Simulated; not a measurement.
# 128-atom supercell of rocksalt MgS

Wanted: energy, pressure and frontier levels of the defect-free cell (PBEsol, HSE06 and r²SCAN).

Program: unnamed code, PAW, plane waves. These are calculated values, not measurements.

## (1) The system as built

128 atoms (64 S, 64 Mg); a = 14.657 Å, b = 14.657 Å, c = 14.657 Å, α = 60.00°, β = 60.00°, γ = 60.00°.

Plan of the steps: (2) PBEsol single point at the single k point (¼, ¼, ¼), on 1 × data-centre GPU with 8 threads; (3) HSE06 single point at the single k point (¼, ¼, ¼), on 1 × data-centre GPU with 8 threads; (4) r²SCAN single point at the single k point (¼, ¼, ¼), on 1 × data-centre GPU with 8 threads.

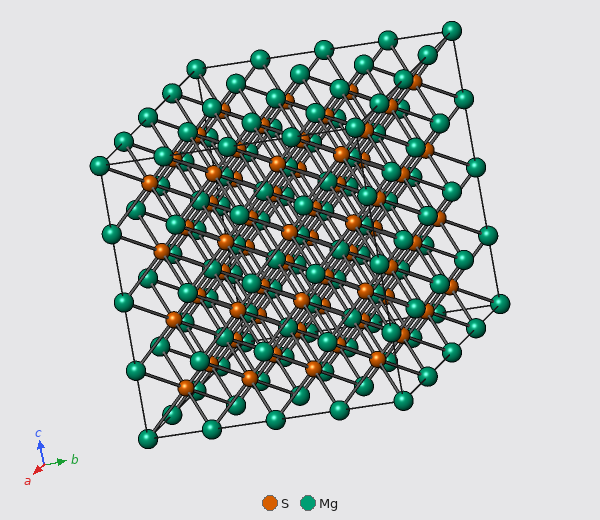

Start, viewed slightly off an axis; sulfur orange, magnesium teal. Atoms on faces are repeated.

## (2) PBEsol single point

File in.yaml:

```yaml
crystal:
  lattice:
    - [0.000000, 10.363961, 10.363961]
    - [10.363961, 0.000000, 10.363961]
    - [10.363961, 10.363961, 0.000000]
  atoms:
    - { symbol: S, position: [0.375000, 0.125000, 0.125000] }
    - { symbol: S, position: [0.875000, 0.125000, 0.125000] }
    - { symbol: S, position: [0.125000, 0.375000, 0.375000] }
    - { symbol: S, position: [0.375000, 0.625000, 0.125000] }
    - { symbol: S, position: [0.375000, 0.125000, 0.625000] }
    - { symbol: S, position: [0.625000, 0.375000, 0.375000] }
    - { symbol: S, position: [0.875000, 0.625000, 0.125000] }
    - { symbol: S, position: [0.875000, 0.125000, 0.625000] }
    - { symbol: S, position: [0.125000, 0.875000, 0.375000] }
    - { symbol: S, position: [0.125000, 0.375000, 0.875000] }
    - { symbol: S, position: [0.375000, 0.625000, 0.625000] }
    - { symbol: S, position: [0.625000, 0.875000, 0.375000] }
    - { symbol: S, position: [0.625000, 0.375000, 0.875000] }
    - { symbol: S, position: [0.875000, 0.625000, 0.625000] }
    - { symbol: S, position: [0.125000, 0.875000, 0.875000] }
    - { symbol: S, position: [0.625000, 0.875000, 0.875000] }
    - { symbol: S, position: [0.125000, 0.375000, 0.125000] }
    - { symbol: S, position: [0.375000, 0.125000, 0.375000] }
    - { symbol: S, position: [0.625000, 0.375000, 0.125000] }
    - { symbol: S, position: [0.875000, 0.125000, 0.375000] }
    - { symbol: S, position: [0.125000, 0.875000, 0.125000] }
    - { symbol: S, position: [0.125000, 0.375000, 0.625000] }
    - { symbol: S, position: [0.375000, 0.625000, 0.375000] }
    - { symbol: S, position: [0.625000, 0.875000, 0.125000] }
    - { symbol: S, position: [0.375000, 0.125000, 0.875000] }
    - { symbol: S, position: [0.625000, 0.375000, 0.625000] }
    - { symbol: S, position: [0.875000, 0.625000, 0.375000] }
    - { symbol: S, position: [0.875000, 0.125000, 0.875000] }
    - { symbol: S, position: [0.125000, 0.875000, 0.625000] }
    - { symbol: S, position: [0.375000, 0.625000, 0.875000] }
    - { symbol: S, position: [0.625000, 0.875000, 0.625000] }
    - { symbol: S, position: [0.875000, 0.625000, 0.875000] }
    - { symbol: S, position: [0.125000, 0.125000, 0.375000] }
    - { symbol: S, position: [0.375000, 0.375000, 0.125000] }
    - { symbol: S, position: [0.625000, 0.125000, 0.375000] }
    - { symbol: S, position: [0.875000, 0.375000, 0.125000] }
    - { symbol: S, position: [0.125000, 0.625000, 0.375000] }
    - { symbol: S, position: [0.375000, 0.875000, 0.125000] }
    - { symbol: S, position: [0.125000, 0.125000, 0.875000] }
    - { symbol: S, position: [0.375000, 0.375000, 0.625000] }
    - { symbol: S, position: [0.625000, 0.625000, 0.375000] }
    - { symbol: S, position: [0.875000, 0.875000, 0.125000] }
    - { symbol: S, position: [0.625000, 0.125000, 0.875000] }
    - { symbol: S, position: [0.875000, 0.375000, 0.625000] }
    - { symbol: S, position: [0.125000, 0.625000, 0.875000] }
    - { symbol: S, position: [0.375000, 0.875000, 0.625000] }
    - { symbol: S, position: [0.625000, 0.625000, 0.875000] }
    - { symbol: S, position: [0.875000, 0.875000, 0.625000] }
    - { symbol: S, position: [0.125000, 0.125000, 0.125000] }
    - { symbol: S, position: [0.625000, 0.125000, 0.125000] }
    - { symbol: S, position: [0.125000, 0.625000, 0.125000] }
    - { symbol: S, position: [0.125000, 0.125000, 0.625000] }
    - { symbol: S, position: [0.375000, 0.375000, 0.375000] }
    - { symbol: S, position: [0.625000, 0.625000, 0.125000] }
    - { symbol: S, position: [0.625000, 0.125000, 0.625000] }
    - { symbol: S, position: [0.875000, 0.375000, 0.375000] }
    - { symbol: S, position: [0.125000, 0.625000, 0.625000] }
    - { symbol: S, position: [0.375000, 0.875000, 0.375000] }
    - { symbol: S, position: [0.375000, 0.375000, 0.875000] }
    - { symbol: S, position: [0.625000, 0.625000, 0.625000] }
    - { symbol: S, position: [0.875000, 0.875000, 0.375000] }
    - { symbol: S, position: [0.875000, 0.375000, 0.875000] }
    - { symbol: S, position: [0.375000, 0.875000, 0.875000] }
    - { symbol: S, position: [0.875000, 0.875000, 0.875000] }
    - { symbol: Mg, position: [0.000000, 0.000000, 0.000000] }
    - { symbol: Mg, position: [0.500000, 0.000000, 0.000000] }
    - { symbol: Mg, position: [0.000000, 0.500000, 0.000000] }
    - { symbol: Mg, position: [0.000000, 0.000000, 0.500000] }
    - { symbol: Mg, position: [0.250000, 0.250000, 0.250000] }
    - { symbol: Mg, position: [0.500000, 0.500000, 0.000000] }
    - { symbol: Mg, position: [0.500000, 0.000000, 0.500000] }
    - { symbol: Mg, position: [0.750000, 0.250000, 0.250000] }
    - { symbol: Mg, position: [0.000000, 0.500000, 0.500000] }
    - { symbol: Mg, position: [0.250000, 0.750000, 0.250000] }
    - { symbol: Mg, position: [0.250000, 0.250000, 0.750000] }
    - { symbol: Mg, position: [0.500000, 0.500000, 0.500000] }
    - { symbol: Mg, position: [0.750000, 0.750000, 0.250000] }
    - { symbol: Mg, position: [0.750000, 0.250000, 0.750000] }
    - { symbol: Mg, position: [0.250000, 0.750000, 0.750000] }
    - { symbol: Mg, position: [0.750000, 0.750000, 0.750000] }
    - { symbol: Mg, position: [0.000000, 0.000000, 0.250000] }
    - { symbol: Mg, position: [0.250000, 0.250000, 0.000000] }
    - { symbol: Mg, position: [0.500000, 0.000000, 0.250000] }
    - { symbol: Mg, position: [0.750000, 0.250000, 0.000000] }
    - { symbol: Mg, position: [0.000000, 0.500000, 0.250000] }
    - { symbol: Mg, position: [0.250000, 0.750000, 0.000000] }
    - { symbol: Mg, position: [0.000000, 0.000000, 0.750000] }
    - { symbol: Mg, position: [0.250000, 0.250000, 0.500000] }
    - { symbol: Mg, position: [0.500000, 0.500000, 0.250000] }
    - { symbol: Mg, position: [0.750000, 0.750000, 0.000000] }
    - { symbol: Mg, position: [0.500000, 0.000000, 0.750000] }
    - { symbol: Mg, position: [0.750000, 0.250000, 0.500000] }
    - { symbol: Mg, position: [0.000000, 0.500000, 0.750000] }
    - { symbol: Mg, position: [0.250000, 0.750000, 0.500000] }
    - { symbol: Mg, position: [0.500000, 0.500000, 0.750000] }
    - { symbol: Mg, position: [0.750000, 0.750000, 0.500000] }
    - { symbol: Mg, position: [0.000000, 0.250000, 0.000000] }
    - { symbol: Mg, position: [0.250000, 0.000000, 0.250000] }
    - { symbol: Mg, position: [0.500000, 0.250000, 0.000000] }
    - { symbol: Mg, position: [0.750000, 0.000000, 0.250000] }
    - { symbol: Mg, position: [0.000000, 0.750000, 0.000000] }
    - { symbol: Mg, position: [0.000000, 0.250000, 0.500000] }
    - { symbol: Mg, position: [0.250000, 0.500000, 0.250000] }
    - { symbol: Mg, position: [0.500000, 0.750000, 0.000000] }
    - { symbol: Mg, position: [0.250000, 0.000000, 0.750000] }
    - { symbol: Mg, position: [0.500000, 0.250000, 0.500000] }
    - { symbol: Mg, position: [0.750000, 0.500000, 0.250000] }
    - { symbol: Mg, position: [0.750000, 0.000000, 0.750000] }
    - { symbol: Mg, position: [0.000000, 0.750000, 0.500000] }
    - { symbol: Mg, position: [0.250000, 0.500000, 0.750000] }
    - { symbol: Mg, position: [0.500000, 0.750000, 0.500000] }
    - { symbol: Mg, position: [0.750000, 0.500000, 0.750000] }
    - { symbol: Mg, position: [0.250000, 0.000000, 0.000000] }
    - { symbol: Mg, position: [0.750000, 0.000000, 0.000000] }
    - { symbol: Mg, position: [0.000000, 0.250000, 0.250000] }
    - { symbol: Mg, position: [0.250000, 0.500000, 0.000000] }
    - { symbol: Mg, position: [0.250000, 0.000000, 0.500000] }
    - { symbol: Mg, position: [0.500000, 0.250000, 0.250000] }
    - { symbol: Mg, position: [0.750000, 0.500000, 0.000000] }
    - { symbol: Mg, position: [0.750000, 0.000000, 0.500000] }
    - { symbol: Mg, position: [0.000000, 0.750000, 0.250000] }
    - { symbol: Mg, position: [0.000000, 0.250000, 0.750000] }
    - { symbol: Mg, position: [0.250000, 0.500000, 0.500000] }
    - { symbol: Mg, position: [0.500000, 0.750000, 0.250000] }
    - { symbol: Mg, position: [0.500000, 0.250000, 0.750000] }
    - { symbol: Mg, position: [0.750000, 0.500000, 0.500000] }
    - { symbol: Mg, position: [0.000000, 0.750000, 0.750000] }
    - { symbol: Mg, position: [0.500000, 0.750000, 0.750000] }
  symmetry: { detect: false }
kpoints:
  mp_grid: { grid: [1, 1, 1], shift: [0.25, 0.25, 0.25] }
hamiltonian:
  xc: pbesol
scf:
  occupations: { method: fermi_dirac, width: 0.01 }
output:
  forces: true
  eigenvalues: true
  stress: true
  populations: true
  eigenstates: { kpoints: [[0.25, 0.25, 0.25]], e_range: [-6.0, 6.0], localisation: true }
```

The log of this run was not kept. Its report gave:

```csv
item,value
plane waves,43599
k points,1
bands,640
electrons,1024
SCF iterations,6
free energy (eV),-179193.0914
E at zero smearing (eV),-179193.0914
Fermi energy (eV),7.922
largest force (eV/Å),0.000 on atom 1
pressure (GPa),0.21
```

It took 28 s on 1 × data-centre GPU with 8 threads, shared host; peak host memory 4.3 GiB.

Top filled level 6.465 eV, lowest empty level 9.384 eV: 2.92 eV apart at the single k point (¼, ¼, ¼).

Frontier states and how far they spread:

```csv
level (eV),spin,filling,atoms sharing it,main element,its share,largest atom
-0.27,both,2.00,71.1,S,0.88,–
-0.19,both,2.00,81.2,S,0.88,–
-0.19,both,2.00,81.2,S,0.88,–
0.00,both,2.00,80.1,S,0.89,–
0.00,both,2.00,80.1,S,0.89,–
2.92,both,0.00,57.4,Mg,0.67,–
2.92,both,0.00,65.5,Mg,0.67,–
2.92,both,0.00,71.8,Mg,0.67,–
```

## (3) HSE06 on the same atoms

Changes to in.yaml since step 2:

```diff
@@ -138,3 +138,3 @@
 hamiltonian:
-  xc: pbesol
+  xc: hse06
 scf:
@@ -144,3 +144,2 @@
   eigenvalues: true
-  stress: true
   populations: true
```

Log:

```text
Pseudopotentials: kind: paw
Functional definition: HSE06
  parameter a = 0.25
  parameter omega = 0.11/bohr
  exchange = pbe_x - a*pbe_x_sr(omega) + a*exact_x_sr(omega)
  correlation = pbe_c
Crystal: 128 atoms, lattice volume = 2226.421 Å³
Basis set: ecut = 420 eV, 43599 PW (Γ), exchange–correlation on 200×200×200 points (8 copies of the dense FFT grid, shifted against one another)
Bands: 640, of which v1, the nominal top of the filled ones, is band 512 counted from 1 (511 counted from 0)
Symmetry: 1 space group operations
k-points: 1
Non-local potential: S, projectors of the file, l = 0: 2, l = 1: 2, l = 2: 2
Non-local potential: Mg, projectors of the file, l = 0: 3, l = 1: 2, l = 2: 1
PAW form: soft (Blöchl's): semilocal exchange-correlation on the pseudo side does not see the compensation charge
PAW frozen core: S, regenerated for the run's functional, and the local potential with it (the file was generated under x = pbe(κ = 0.804, μ = 0.2195149727645171), c = pbe(β = 0.06672455060314922))
PAW frozen core: Mg, regenerated for the run's functional, and the local potential with it (the file was generated under x = pbe(κ = 0.804, μ = 0.2195149727645171), c = pbe(β = 0.06672455060314922))
PAW one-centre angular grid: S, 110 points (default); XC on 64 Gauss nodes
PAW one-centre angular grid: Mg, 110 points (default); XC on 96 Gauss nodes
Initial density: superposition of atomic densities (neutral atoms: chi_scale 0, normalization atom), corrected by the library's trained network
Initial wavefunctions: pseudopotential atomic-orbital guess
Functional: x = pbe(κ = 0.804, μ = 0.2195149727645171), c = pbe(β = 0.06672455060314922), warm-up for x = pbe(κ = 0.804, μ = 0.2195149727645171) + 0.25 (exact − pbe) at short range (hse, ω = 0.20786987370883472 Å⁻¹), c = pbe(β = 0.06672455060314922); HSE06 as pw.x's `hse` composes it (authors' and Libxc's form: `xc: wpbeh`)
SCF iter   1: F=—  HF=-181037.770309 eV  |F-HF|=—  |Δ(HF+E_count)|=         —  Δρ=5.82e-4  dr2=5.91e-3  ethr=1.77e-3  ⟨swp⟩=19.0  Hψ=3229  notcnv=0
preconditioner: auto → none  [insulator: Δε(μ)=3.001 eV  Ē_g=10.289 eV  σ=0.010 eV  W_gap=1.00  n_scr=530 (ndim 8)  ℏωp=17.8 eV  f_vac=0.000  D(μ)=0.00/eV (n_scr^D=0)]
SCF iter   2: F=-181037.775077 eV  HF=-181037.773082 eV  |F-HF|=2.00e-3  |Δ(HF+E_count)|=   2.77e-3  Δρ=2.50e-4  dr2=8.44e-4  ethr=5.77e-7  ⟨swp⟩=8.0  Hψ=2520  notcnv=0  defer=58
SCF 1 stopped early in 2 iterations: F = -181037.775077 eV  dr2 = 8.44e-4
Initial density: handed on by an earlier stage of this run
Initial wavefunctions: those handed on with the density
Functional: x = pbe(κ = 0.804, μ = 0.2195149727645171) + 0.25 (exact − pbe) at short range (hse, ω = 0.20786987370883472 Å⁻¹), c = pbe(β = 0.06672455060314922); HSE06 as pw.x's `hse` composes it (authors' and Libxc's form: `xc: wpbeh`)
Exchange kernel: α = 0.2500, screened, ω = 0.2079 Å⁻¹, Wigner–Seitz truncation, v(0) = 1011.4123 eV·Å³, q-mesh 1×1×1, nearest image of the exchange supercell L = 14.66 Å, pair-density grid 50×50×50, without the augmentation charges, whose exchange is taken in its separable form (sized by the pseudopotential files, 80×80×80 at the most)
Frozen-core exchange: fock
SCF iter   1: F=—  HF=-181103.900554 eV  |F-HF|=—  |Δ(HF+E_count)|=         —  Δρ=4.04e-3  dr2=1.74e-1  ethr=8.24e-7  ⟨swp⟩=14.0  Hψ=3111  notcnv=0
preconditioner: auto → none  [insulator: Δε(μ)=4.020 eV  Ē_g=11.833 eV  σ=0.010 eV  W_gap=1.00  n_scr=530 (ndim 8)  ℏωp=17.8 eV  f_vac=0.000  D(μ)=0.00/eV (n_scr^D=0)]
SCF iter   2: F=—  HF=-181103.800163 eV  |F-HF|=—  |Δ(HF+E_count)|=   1.00e-1  Δρ=1.52e-3  dr2=4.40e-2  ethr=8.24e-7  ⟨swp⟩=3.0  Hψ=1920  notcnv=0
iter 3 solved again at ethr=6.23e-8 eV; its pass at ethr=8.24e-7 eV (dr2=6.38e-4 eV) is discarded
SCF iter   3: F=—  HF=-181103.790044 eV  |F-HF|=—  |Δ(HF+E_count)|=   1.01e-2  Δρ=2.04e-4  dr2=1.40e-2  ethr=6.23e-8  ⟨swp⟩=2.0  Hψ=2864  notcnv=0
SCF iter   4: F=—  HF=-181103.951428 eV  |F-HF|=—  |Δ(HF+E_count)|=   1.61e-1  Δρ=3.96e-4  dr2=3.26e-3  ethr=6.23e-8  ⟨swp⟩=9.0  Hψ=2614  notcnv=0
SCF iter   5: F=—  HF=-181103.950235 eV  |F-HF|=—  |Δ(HF+E_count)|=   1.19e-3  Δρ=7.85e-5  dr2=6.76e-4  ethr=6.23e-8  ⟨swp⟩=4.0  Hψ=1738  notcnv=0
SCF iter   6: F=—  HF=-181103.950120 eV  |F-HF|=—  |Δ(HF+E_count)|=   1.16e-4  Δρ=3.24e-5  dr2=2.61e-4  ethr=5.47e-8  ⟨swp⟩=3.0  Hψ=1378  notcnv=0
SCF iter   7: F=—  HF=-181103.951913 eV  |F-HF|=—  |Δ(HF+E_count)|=   1.79e-3  Δρ=5.00e-5  dr2=9.25e-5  ethr=8.44e-9  ⟨swp⟩=6.0  Hψ=1966  notcnv=0  defer=5
SCF iter   8: F=-181103.951886 eV  HF=-181103.951888 eV  |F-HF|=2.01e-6  |Δ(HF+E_count)|=   2.51e-5  Δρ=1.22e-5  dr2=7.54e-6  ethr=8.44e-9  ⟨swp⟩=3.0  Hψ=1349  notcnv=0
SCF 2 stopped early in 8 iterations: F = -181103.951886 eV  dr2 = 7.54e-6
  Residual-converged pass: ⟨swp⟩=4.0  Hψ=1716  notcnv=0  max |occ|·‖R‖ = 6.4e-6 eV (tolerance 6.7e-6 eV)  dr2=7.13e-6  dr2_onsite=2.51e-7  max |Δocc| = 0.0e0
hybrid outer 1: dexx = +1.632e-1 eV, tail = 1.46e-3 eV
SCF iter   1: F=—  HF=-181103.948152 eV  |F-HF|=—  |Δ(HF+E_count)|=         —  Δρ=3.30e-5  dr2=1.56e-5  ethr=7.14e-7  ⟨swp⟩=12.0  Hψ=1428  notcnv=0
preconditioner: auto → none  [insulator: Δε(μ)=4.051 eV  Ē_g=11.845 eV  σ=0.010 eV  W_gap=1.00  n_scr=530 (ndim 8)  ℏωp=17.8 eV  f_vac=0.000  D(μ)=0.00/eV (n_scr^D=0)]
SCF iter   2: F=—  HF=-181103.948148 eV  |F-HF|=—  |Δ(HF+E_count)|=   4.47e-6  Δρ=7.43e-6  dr2=1.07e-6  ethr=1.44e-9  ⟨swp⟩=4.0  Hψ=1819  notcnv=0
SCF iter   3: F=—  HF=-181103.948152 eV  |F-HF|=—  |Δ(HF+E_count)|=   4.33e-6  Δρ=3.55e-6  dr2=2.75e-7  ethr=5.80e-11  ⟨swp⟩=7.0  Hψ=2241  notcnv=0  defer=6
SCF iter   4: F=—  HF=-181103.948152 eV  |F-HF|=—  |Δ(HF+E_count)|=   5.31e-8  Δρ=1.43e-6  dr2=3.57e-7  ethr=2.49e-11  ⟨swp⟩=5.0  Hψ=1647  notcnv=0
SCF iter   5: F=-181103.948152 eV  HF=-181103.948152 eV  |F-HF|=1.31e-9  |Δ(HF+E_count)|=   8.44e-8  Δρ=4.18e-7  dr2=6.41e-9  ethr=2.49e-11  ⟨swp⟩=3.0  Hψ=1284  notcnv=0
SCF 3 converged in 5 iterations: F = -181103.948152 eV  dr2 = 6.41e-9
  Residual-converged pass: ⟨swp⟩=3.0  Hψ=1306  notcnv=0  max |occ|·‖R‖ = 2.7e-6 eV (tolerance 3.6e-6 eV)  dr2=6.57e-9  dr2_onsite=1.18e-10  max |Δocc| = 0.0e0
hybrid outer 2: dexx = +3.882e-6 eV, tail = 3.84e-7 eV, Δε = 2.32e-3 eV (about 9.21e-5 eV left of the loop's levels), ΔF = 1.65e-3 eV/Å (tail 4.43e-4)
NSCF: frozen V_eff on 1 k-points
hybrid SCF converged: 2 outer / 13 inner (+2 warm-up), last move |dexx| = 3.88e-6 eV, tail = 3.84e-7 eV
Stability not checked: this state was not tested for a lower state beside it, because the functional holds exact exchange (a hybrid, or Hartree-Fock), whose exchange loop this test does not read (fock_operator; see scf.lower_state_search)
Free energy (F): -181103.948151 eV
Harris-Foulkes:  -181103.948151 eV  (|F-HF|=1.31e-9)
Internal energy: -181103.948151 eV  (E = F + TS)
E sigma→0 (E₀):  -181103.948151 eV
Fermi energy:    7.866682 eV
--- Per-component energies (eV) ---
  E_band       = -23797.949948
  E_kinetic    = 11877.946405
  E_local      = -106217.726765  (includes V_loc(G=0)·N_el)
  E_nonlocal   = 7849.428371
  E_hartree    = 37847.496766
  E_xc         = -6606.196907
  E_vxc        = -6561.548206  (∫ρ·V_xc dr)
  E_exx        = -4033.653326  (= α·E_x^exact, valence–valence)
  E_paw        = -54738.851217  (= ΣΔE_a)
  E_vpaw       = 1626.259491  (= ΣTr[D̂ρ^β])
  E_aug_tail   = -0.000208  (compensation charges beyond the density's cutoff)
  E_ewald      = -67074.184580
  E_core_change = -8.206693  (= ΣΔE_core)
  E_smearing   = -0.000000  (= −TS)
  E_closure    = 0.000002  (closes the sum)
  Σ components = -181103.948151   (vs F -181103.948151, Δ=0.00e0)
--- Forces (eV/Å), atoms counted from 1 ---
  atom   1  S     -0.00000451     0.00000294     0.00000832
  atom   2  S      0.00002548    -0.00001373    -0.00000047
  atom   3  S     -0.00000273     0.00003395    -0.00001809
  atom   4  S     -0.00001915     0.00003591     0.00000612
  atom   5  S      0.00001436     0.00000498     0.00001701
  atom   6  S     -0.00000904     0.00000329    -0.00002775
  atom   7  S      0.00002642    -0.00001308    -0.00002417
[... 2 atoms left out ...]
  atom  10  S     -0.00005013     0.00000362    -0.00002820
[... 118 atoms left out ...]
  max |Σ_I F_I| component: 5.06e-5 eV/Å
--- Band table (eV) ---
  k-point 0: bands = [... 500 lower levels ..., "5.3906", "5.5219", "5.5219", "5.5219", "5.5549", "5.5581", "5.5581", "5.5581", "5.6455", "5.6455", "5.8433", "5.8433", "9.8941", "9.8941", "9.8941", "10.8190", "10.8190", "10.8190", "11.0838", "11.3575", "11.3575", "11.3575", "11.3575", "11.3575", ... 116 higher levels ...]
--- Löwdin populations: 128 sites ---
  site symbol       q [e]
     0      S      7.3324
     1      S      7.3324
[... 126 atoms left out ...]
  spilling = 0.008673 (of n_electrons = 1024.000000)
```

Run time: 2.3 min. Hardware: 1 × data-centre GPU with 8 threads, shared host; peak host memory 7.7 GiB.

At the single k point (¼, ¼, ¼) the filled levels end at 5.843 eV and the empty ones begin at 9.894 eV, a spacing of 4.05 eV.

The states next to the gap (eigenstates.tsv), from the top filled level:

```csv
level (eV),spin,filling,atoms sharing it,main element,its share,largest atom
-0.29,both,2.00,71.2,S,0.88,–
-0.20,both,2.00,81.2,S,0.88,–
-0.20,both,2.00,81.2,S,0.88,–
0.00,both,2.00,80.1,S,0.89,–
0.00,both,2.00,80.1,S,0.89,–
4.05,both,0.00,58.2,Mg,0.67,–
4.05,both,0.00,63.6,Mg,0.67,–
4.05,both,0.00,74.8,Mg,0.67,–
```

## (4) r²SCAN single point

Changes to in.yaml since step 3:

```diff
@@ -138,3 +138,3 @@
 hamiltonian:
-  xc: hse06
+  xc: r2scan
 scf:
```

From the report of the run (the log itself wasn't saved):

```csv
item,value
plane waves,56833
k points,1
bands,640
electrons,1024
SCF iterations,7
free energy (eV),-181475.5041
E at zero smearing (eV),-181475.5041
Fermi energy (eV),8.122
largest force (eV/Å),0.000 on atom 1
```

Run time: 35 s. Hardware: 1 × data-centre GPU with 8 threads, shared host; peak host memory 8 GiB.

At the single k point (¼, ¼, ¼) the filled levels end at 6.284 eV and the empty ones begin at 9.965 eV, a spacing of 3.68 eV.

Frontier states and how far they spread:

```csv
level (eV),spin,filling,atoms sharing it,main element,its share,largest atom
-0.27,both,2.00,83.9,S,0.86,–
-0.19,both,2.00,81.2,S,0.88,–
-0.19,both,2.00,81.2,S,0.88,–
0.00,both,2.00,80.1,S,0.89,–
0.00,both,2.00,80.1,S,0.89,–
3.68,both,0.00,61.7,Mg,0.66,–
3.68,both,0.00,63.2,Mg,0.66,–
3.68,both,0.00,81.8,Mg,0.66,–
```

## (5) Outcome

| level | time | top filled to lowest empty (eV) | energy (eV/atom) | pressure (GPa) |
| --- | --- | --- | --- | --- |
| PBEsol | 28 s (GPU) | 2.92 | -1399.9460 | 0.21 |
| HSE06 | 2.3 min (GPU) | 4.05 | -1414.8746 | - |
| r²SCAN | 35 s (GPU) | 3.68 | -1417.7774 | - |

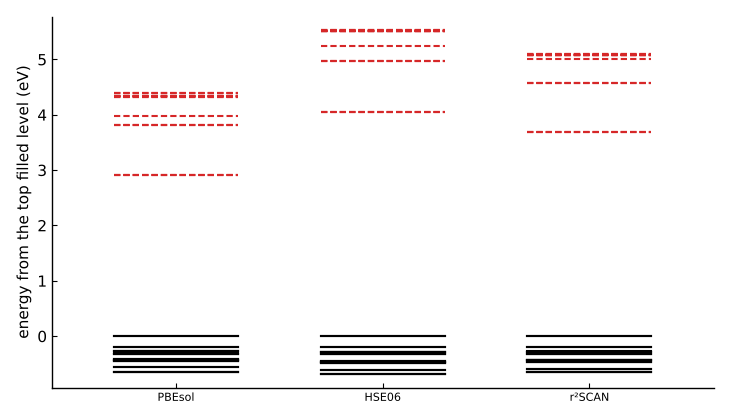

Levels near the gap by PBEsol, HSE06, r²SCAN: filled black, empty red and dashed.

**Reading.** At the same k points, PBEsol gives a spacing 1.13 eV smaller and r²SCAN gives a spacing 0.37 eV smaller than the 4.05 eV of HSE06. The HSE06 single point took about 4.9 times as long as the PBEsol one on the same kind of device. With one k point the spacing samples only the states that fold onto it, so it can exceed the gap over the zone.
